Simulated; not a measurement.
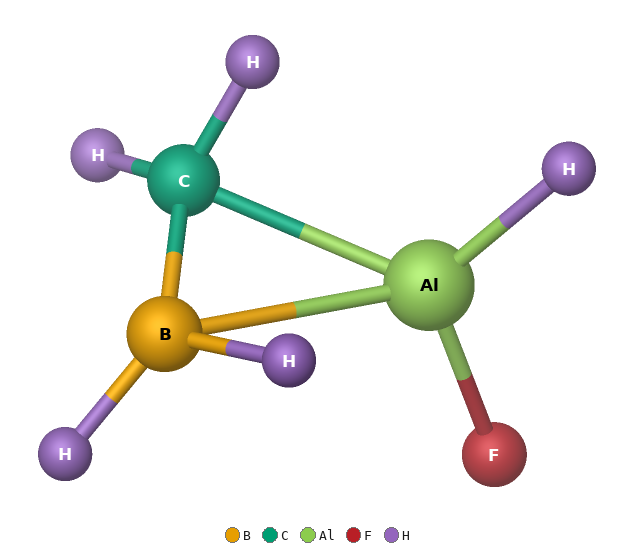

The geometry was computed by an optimisation with PBE-D4/def2-SVP. No frequency run is at hand to confirm it as a minimum. Properties computed with RKS PBE-D4/def2-SVP.

Estimate the dispersion correction.

Answer. −14.1 kJ/mol.

What is the dipole moment?

Answer. 1.83 D.

Time and hardware: the run behind this (9 atoms in its input) took 27 s of wall time on 2 threads of Arm Neoverse V2. The host was shared with other jobs. The program was a development build.
